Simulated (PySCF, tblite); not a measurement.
# C₃H₇NO: deprotonation, part 2 of 2

tblite 0.8.0 and PySCF 2.14.0. Atoms count from 0. Earlier steps stand in the parts before.

## Step 9: Optimising the geometry at PBE0-D3(BJ)/ma-def2-SVP

This step treats C3H6NO−, `[CH2-]N(C)C=O`.

Job settings and geometry (Å):

```
{"job": {"xc": "PBE0", "basis": "ma-def2-SVP", "d3": "d3bj", "grid": 1, "kind": "geom"}, "charge": -1, "multiplicity": 1}
C      1.290856    -0.021546     0.479161
N     -0.047558     0.032127    -0.040827
C     -0.908998    -1.049154     0.366719
C     -0.598024     1.049270    -0.682331
O     -1.814618     1.203473    -0.943890
H      1.726636    -0.998242     0.163751
H      1.882198     0.766986    -0.029601
H     -1.936907    -0.781434     0.113391
H     -0.634532    -1.976536    -0.151809
H     -0.817538    -1.219191     1.443269
H      0.140351     1.828267    -0.962617
```

Log:

```text
step   0  E = -247.41538462  max force = 0.015887
step   1  E = -247.41721396  max force = 0.004013
step   2  E = -247.41754903  max force = 0.001718
step   3  E = -247.41764582  max force = 0.000506
step   4  E = -247.41765634  max force = 0.000377
optimisation converged
```

It took 21 s on 1 thread of Arm Neoverse V2, shared host.

The steps of the relaxation:

```
step  energy from step 0 (eV)  largest force component (eV/Å)
   0                   0.0000                          0.8169
   1                  -0.0498                          0.2064
   2                  -0.0589                          0.0883
   3                  -0.0615                          0.0260
   4                  -0.0618                          0.0194
```

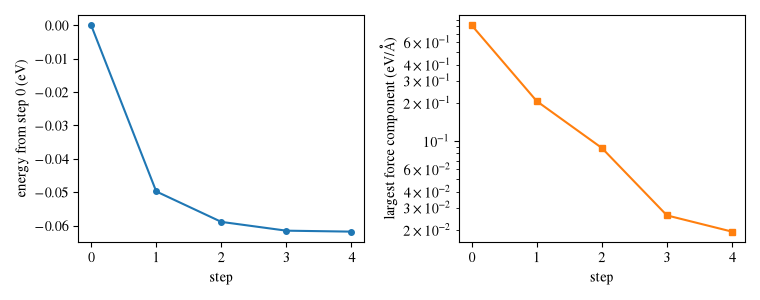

Energy and largest force along the relaxation.

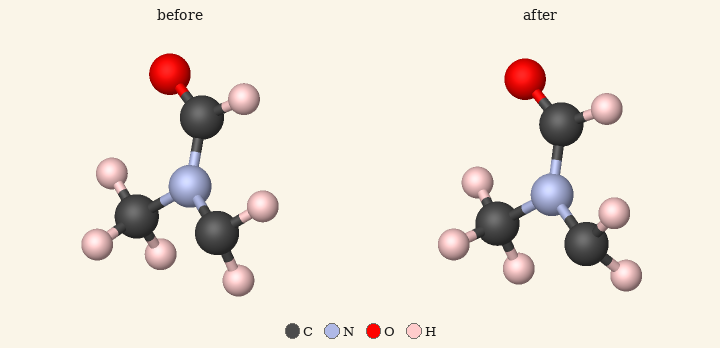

The geometry before (left) and after (right).

Distances of close pairs at the start and the end, largest changes first:

```
  bond  before (Å)  after (Å)  change (Å)
 C0–N1       1.437      1.457      +0.020
 N1–C3       1.323      1.338      +0.016
 C3–O4       1.254      1.243      -0.011
 C2–H9       1.094      1.104      +0.010
 C2–H7       1.092      1.101      +0.009
C3–H10       1.109      1.116      +0.007
 C2–H8       1.097      1.104      +0.006
 C0–H6       1.109      1.106      -0.003
```

The end geometry stands in the next job.

```
                         at the end point                value
  point group (found at 0.08 Å tolerance)                   C1
rotational constants (GHz, main isotopes)  9.416, 4.318, 3.058
```

## Step 10: Harmonic vibrations (C₃H₆NO−, [CH2-]N(C)C=O, multiplicity 1): PBE0-D3(BJ)/ma-def2-SVP

Job settings and geometry (Å):

```
{"job": {"xc": "PBE0", "basis": "ma-def2-SVP", "d3": "d3bj", "grid": 2, "kind": "hessian"}, "charge": -1, "multiplicity": 1}
C      1.338122    -0.157408     0.329491
N     -0.063751    -0.020413    -0.044172
C     -0.942007    -1.074386     0.388743
C     -0.612144     1.064555    -0.603574
O     -1.820884     1.323393    -0.733391
H      1.828144    -0.875469    -0.366427
H      1.827651     0.828778     0.222767
H     -1.956844    -0.895032     0.002461
H     -0.563831    -2.044640     0.023066
H     -0.957970    -1.128072     1.491431
H      0.174034     1.783400    -0.936775
```

Log:

```text
coarse grid: 9128 points
cycle   1  E = -247.2174475286  dE =  5.769e-01  |g| = 8.291e-01  |ddm| = 3.531e+00
cycle   2  E = -246.7085682608  dE =  5.089e-01  |g| = 1.747e+00  |ddm| = 8.094e+00
cycle   3  E = -247.3662054960  dE = -6.576e-01  |g| = 2.302e-01  |ddm| = 7.034e+00
cycle   4  E = -247.3760486980  dE = -9.843e-03  |g| = 1.296e-01  |ddm| = 6.545e-01
cycle   5  E = -247.3802366179  dE = -4.188e-03  |g| = 2.394e-02  |ddm| = 1.977e-01
cycle   6  E = -247.3803646292  dE = -1.280e-04  |g| = 7.020e-03  |ddm| = 3.459e-02
cycle   7  E = -247.3803750052  dE = -1.038e-05  |g| = 1.556e-03  |ddm| = 1.503e-02
cycle   8  E = -247.3803755757  dE = -5.705e-07  |g| = 5.944e-04  |ddm| = 4.934e-03
final grid: 88056 points
cycle   9  E = -247.4176570669  dE = -7.809e-06  |g| = 9.938e-03  |ddm| = 5.789e-02
cycle  10  E = -247.4175820682  dE =  7.500e-05  |g| = 2.103e-02  |ddm| = 4.233e-02
cycle  11  E = -247.4176784200  dE = -9.635e-05  |g| = 2.029e-03  |ddm| = 3.258e-02
cycle  12  E = -247.4176794151  dE = -9.951e-07  |g| = 1.211e-04  |ddm| = 2.930e-03
cycle  13  E = -247.4176794190  dE = -3.975e-09  |g| = 6.648e-05  |ddm| = 7.142e-04
cycle  14  E = -247.4176794200  dE = -9.812e-10  |g| = 2.608e-05  |ddm| = 2.230e-04
cycle  15  E = -247.4176794202  dE = -1.853e-10  |g| = 4.643e-06  |ddm| = 1.466e-04
cycle  16  E = -247.4176794202  dE = -7.105e-12  |g| = 2.371e-06  |ddm| = 3.777e-05
converged SCF energy = -247.4176794202

mode    cm-1
  1     131.4
  2     190.5
  3     254.1
  4     324.5
  5     386.9
  6     434.9
  7     661.9
  8     808.9
  9     902.6
 10     980.8
 11    1089.5
 12    1125.3
 13    1169.9
 14    1250.6
 15    1373.2
 16    1392.0
 17    1419.0
 18    1443.5
 19    1449.8
 20    1493.4
 21    1722.4
 22    2937.8
 23    2957.9
 24    3019.1
 25    3066.9
 26    3089.6
 27    3142.7
ZPE 228.601  H(298)-E 246.771  G(298)-E 153.031 kJ/mol  S 314.41 J/(mol K)
```

It took 3.5 min on 1 thread of Arm Neoverse V2, shared host; peak memory 1.9 GiB.

Zero-point energy 228.60 kJ/mol (xTB gave 219.92).

## Step 11: Single point (C3H6NO−, [CH2-]N(C)C=O, multiplicity 1): wB97X-D3(BJ)/ma-def2-TZVP

Geometry: PBE0-D3(BJ)/ma-def2-SVP.

Settings changed since step 10:

```diff
@@ -1,2 +1,2 @@
-{"job": {"xc": "PBE0", "basis": "ma-def2-SVP", "d3": "d3bj", "grid": 2, "kind": "hessian"}, "charge": -1, "multiplicity": 1}
+{"job": {"kind": "sp", "xc": "wB97X", "basis": "ma-def2-TZVP", "d3": "d3bj", "grid": 2}, "charge": -1, "multiplicity": 1}
 C      1.338122    -0.157408     0.329491
```

Log:

```text
coarse grid: 9128 points
cycle   1  E = -247.8971956132  dE =  7.134e-01  |g| = 8.789e-01  |ddm| = 2.357e+00
cycle   2  E = -247.7973910738  dE =  9.980e-02  |g| = 1.229e+00  |ddm| = 2.015e+00
cycle   3  E = -248.0606229536  dE = -2.632e-01  |g| = 1.192e-01  |ddm| = 1.267e+00
cycle   4  E = -248.0635670326  dE = -2.944e-03  |g| = 5.954e-02  |ddm| = 1.605e-01
cycle   5  E = -248.0645201444  dE = -9.531e-04  |g| = 1.180e-02  |ddm| = 8.793e-02
cycle   6  E = -248.0646256899  dE = -1.055e-04  |g| = 7.385e-03  |ddm| = 4.618e-02
cycle   7  E = -248.0646639609  dE = -3.827e-05  |g| = 2.286e-03  |ddm| = 3.344e-02
cycle   8  E = -248.0646768552  dE = -1.289e-05  |g| = 1.007e-03  |ddm| = 3.635e-02
cycle   9  E = -248.0646783077  dE = -1.453e-06  |g| = 3.734e-04  |ddm| = 1.581e-02
final grid: 88056 points
cycle  10  E = -248.0542580696  dE = -3.567e-05  |g| = 4.458e-03  |ddm| = 3.668e-02
cycle  11  E = -248.0542565752  dE =  1.494e-06  |g| = 5.514e-03  |ddm| = 9.168e-03
cycle  12  E = -248.0542617852  dE = -5.210e-06  |g| = 5.845e-04  |ddm| = 3.808e-03
cycle  13  E = -248.0542618674  dE = -8.226e-08  |g| = 2.885e-04  |ddm| = 1.486e-03
cycle  14  E = -248.0542618945  dE = -2.710e-08  |g| = 6.327e-05  |ddm| = 9.939e-04
cycle  15  E = -248.0542618995  dE = -4.940e-09  |g| = 4.097e-05  |ddm| = 6.420e-04
converged SCF energy = -248.0542618995
```

Run time: 15 s. Hardware: 1 thread of Arm Neoverse V2, shared host.

## Step 12: Single point (C₃H₆NO radical): wB97X-D3(BJ)/ma-def2-TZVP

Geometry: PBE0-D3(BJ)/ma-def2-SVP, that of another charge or spin state.

Settings changed since step 11:

```diff
@@ -1,2 +1,2 @@
-{"job": {"kind": "sp", "xc": "wB97X", "basis": "ma-def2-TZVP", "d3": "d3bj", "grid": 2}, "charge": -1, "multiplicity": 1}
+{"job": {"kind": "sp", "xc": "wB97X", "basis": "ma-def2-TZVP", "d3": "d3bj", "grid": 2}, "charge": 0, "multiplicity": 2}
 C      1.338122    -0.157408     0.329491
```

Log:

```text
final grid: 88056 points
cycle   1  E = -247.9843073279  dE = -3.145e-02  |g| = 2.393e-01  |ddm| = 5.584e-01
cycle   2  E = -247.9908109181  dE = -6.504e-03  |g| = 2.191e-01  |ddm| = 2.928e-01
cycle   3  E = -248.0117136092  dE = -2.090e-02  |g| = 5.019e-02  |ddm| = 1.613e-01
cycle   4  E = -248.0126430099  dE = -9.294e-04  |g| = 1.049e-02  |ddm| = 3.396e-02
cycle   5  E = -248.0128104316  dE = -1.674e-04  |g| = 5.656e-03  |ddm| = 1.962e-02
cycle   6  E = -248.0128675013  dE = -5.707e-05  |g| = 2.117e-03  |ddm| = 1.159e-02
cycle   7  E = -248.0128837407  dE = -1.624e-05  |g| = 1.033e-03  |ddm| = 6.925e-03
cycle   8  E = -248.0128866038  dE = -2.863e-06  |g| = 6.549e-04  |ddm| = 2.653e-03
cycle   9  E = -248.0128875378  dE = -9.340e-07  |g| = 1.804e-04  |ddm| = 1.963e-03
cycle  10  E = -248.0128876377  dE = -9.991e-08  |g| = 9.872e-05  |ddm| = 5.600e-04
cycle  11  E = -248.0128876632  dE = -2.550e-08  |g| = 4.455e-05  |ddm| = 3.007e-04
cycle  12  E = -248.0128876687  dE = -5.429e-09  |g| = 2.286e-05  |ddm| = 1.088e-04
converged SCF energy = -248.0128876687
```

Wall time 24 s (1 thread of Arm Neoverse V2, shared host); peak memory 0.8 GiB.

## Step 13: Single point (C3H7NO): wB97X-D3(BJ)/ma-def2-TZVP in 1,4-dioxane

Geometry: PBE0-D3(BJ)/ma-def2-SVP.

Job settings and geometry (Å):

```
{"job": {"kind": "sp", "xc": "wB97X", "basis": "ma-def2-TZVP", "d3": "d3bj", "grid": 2, "solvent": "1,4-dioxane"}, "charge": 0, "multiplicity": 1}
C      1.342664     0.128821     0.192587
N     -0.073395     0.129322    -0.057404
C     -0.808153    -1.080521     0.211489
C     -0.713698     1.226225    -0.539617
O     -1.899746     1.305142    -0.778732
H      1.763870     1.113217    -0.056214
H      1.560918    -0.082002     1.253602
H      1.856724    -0.631740    -0.420119
H     -1.863133    -0.908356    -0.035688
H     -0.425022    -1.916049    -0.398411
H     -0.726470    -1.361275     1.275087
H     -0.014419     2.080737    -0.700082
```

Log:

```text
final grid: 93432 points
cycle   1  E = -248.7075910158  dE = -3.734e-04  |g| = 2.335e-02  |ddm| = 1.259e-01
cycle   2  E = -248.7075549089  dE =  3.611e-05  |g| = 2.991e-02  |ddm| = 2.871e-02
cycle   3  E = -248.7077062994  dE = -1.514e-04  |g| = 2.210e-03  |ddm| = 1.702e-02
cycle   4  E = -248.7077091459  dE = -2.847e-06  |g| = 1.013e-03  |ddm| = 5.516e-03
cycle   5  E = -248.7077096293  dE = -4.834e-07  |g| = 3.859e-04  |ddm| = 1.765e-03
cycle   6  E = -248.7077096931  dE = -6.388e-08  |g| = 1.161e-04  |ddm| = 7.991e-04
cycle   7  E = -248.7077097000  dE = -6.898e-09  |g| = 5.518e-05  |ddm| = 3.964e-04
converged SCF energy = -248.7077097000
```

It took 11 s on 1 thread of Arm Neoverse V2, shared host; peak memory 0.79 GiB.

## Step 14: Single point (C₃H₆NO−, [CH2-]N(C)C=O, multiplicity 1): wB97X-D3(BJ)/ma-def2-TZVP in 1,4-dioxane

Geometry: PBE0-D3(BJ)/ma-def2-SVP.

Job settings and geometry (Å):

```
{"job": {"kind": "sp", "xc": "wB97X", "basis": "ma-def2-TZVP", "d3": "d3bj", "grid": 2, "solvent": "1,4-dioxane"}, "charge": -1, "multiplicity": 1}
C      1.338122    -0.157408     0.329491
N     -0.063751    -0.020413    -0.044172
C     -0.942007    -1.074386     0.388743
C     -0.612144     1.064555    -0.603574
O     -1.820884     1.323393    -0.733391
H      1.828144    -0.875469    -0.366427
H      1.827651     0.828778     0.222767
H     -1.956844    -0.895032     0.002461
H     -0.563831    -2.044640     0.023066
H     -0.957970    -1.128072     1.491431
H      0.174034     1.783400    -0.936775
```

Log:

```text
final grid: 88056 points
cycle   1  E = -248.1050713228  dE = -8.119e-04  |g| = 1.833e-02  |ddm| = 3.273e-01
cycle   2  E = -248.1051644816  dE = -9.316e-05  |g| = 1.480e-02  |ddm| = 9.222e-02
cycle   3  E = -248.1052192911  dE = -5.481e-05  |g| = 3.007e-03  |ddm| = 2.712e-02
cycle   4  E = -248.1052272645  dE = -7.973e-06  |g| = 1.458e-03  |ddm| = 2.909e-02
cycle   5  E = -248.1052286601  dE = -1.396e-06  |g| = 4.224e-04  |ddm| = 1.037e-02
cycle   6  E = -248.1052288792  dE = -2.191e-07  |g| = 2.548e-04  |ddm| = 3.218e-03
cycle   7  E = -248.1052289368  dE = -5.769e-08  |g| = 1.300e-04  |ddm| = 1.273e-03
cycle   8  E = -248.1052289506  dE = -1.376e-08  |g| = 4.137e-05  |ddm| = 6.625e-04
cycle   9  E = -248.1052289525  dE = -1.939e-09  |g| = 1.591e-05  |ddm| = 3.070e-04
converged SCF energy = -248.1052289525
```

Run time: 12 s. Hardware: 1 thread of Arm Neoverse V2, shared host; peak memory 0.75 GiB.

## Step 15: Deprotonation: wB97X-D3(BJ)/ma-def2-TZVP

This step combines the energies above: geometries from PBE0-D3(BJ)/ma-def2-SVP, zero-point and thermal terms from PBE0-D3(BJ)/ma-def2-SVP.

Job settings and geometry (Å):

```
{"job": {"kind": "ac", "geom": {"xc": "PBE0", "basis": "ma-def2-SVP", "d3": "d3bj", "grid": 1}, "hess": 1, "level": {"xc": "wB97X", "basis": "ma-def2-TZVP", "d3": "d3bj", "solvents": ["1,4-dioxane"]}}, "charge": 0, "multiplicity": 1}
C      1.342664     0.128821     0.192587
N     -0.073395     0.129322    -0.057404
C     -0.808153    -1.080521     0.211489
C     -0.713698     1.226225    -0.539617
O     -1.899746     1.305142    -0.778732
H      1.763870     1.113217    -0.056214
H      1.560918    -0.082002     1.253602
H      1.856724    -0.631740    -0.420119
H     -1.863133    -0.908356    -0.035688
H     -0.425022    -1.916049    -0.398411
H     -0.726470    -1.361275     1.275087
H     -0.014419     2.080737    -0.700082
```

Output (the driver's rows laid out field by field):

```text
deprotonation site by site, wB97X-D3(BJ)/ma-def2-TZVP // PBE0-D3(BJ)/ma-def2-SVP

row 1
  formula                 C3H6NO
  charge                  -1
  multiplicity            1
  smiles                  [CH2-]N(C)C=O
  kept                    yes
  pieces                  1
  point_group             C1
  atom                    0
  element                 C
  electronic              1702.24
  enthalpy                1667.1
  free_energy             1635.33
  solution                1,4-dioxane 1514.9
  vertical_detachment_ev  1.126
  share_gas               1.0
  share_solution          1,4-dioxane 1.0
```

It took 9.8 min on 1 thread of Arm Neoverse V2, shared host; peak memory 0.75 GiB.

Energy needed to remove a proton (kJ/mol, gas phase, 298 K for the thermal columns):

```
site        product  electronic  enthalpy  free energy
  C0  [CH2-]N(C)C=O      1702.2    1667.1       1635.3
```

Free energies in a continuum (kJ/mol, same sign; the bare proton is left unsolvated, so these are no solution acidities or basicities): 1,4-dioxane: C0 1514.9.

## Step 16: Outcome

What follows sums up all 2 parts.

```
                                           quantity                  value
          strongest single infrared mode (GFN2-xTB)  1761 cm⁻¹, 686 km/mol
                       zero-point energy (GFN2-xTB)          62.2 kcal/mol
                                        point group                     Cs
               rotational constants (main isotopes)   8.99, 4.22, 2.98 GHz
              surface potential, least and greatest     -2.04 V and 1.23 V
ΔH of deprotonation, C0 (wB97X-D3(BJ)/ma-def2-TZVP)          1667.1 kJ/mol
```

In words: All 30 modes are real, so the xTB geometry is a minimum. The strongest single mode, at 1761 cm⁻¹, moves mainly C3 and O4. GFN2-xTB is a fitted tight-binding method: band positions and strengths are rough. Its intensities can rank the bands wrongly. Relaxing lowered the energy by 0.023 eV in 2 steps; the close pair that moved most is N1–C3, from 1.343 to 1.359 Å (PBE0/ma-def2-SVP). The ΔH of deprotonation at C0 is 1667.1 kJ/mol at wB97X-D3(BJ)/ma-def2-TZVP; zero-point and thermal terms move it by -35.1 kJ/mol from the electronic value.
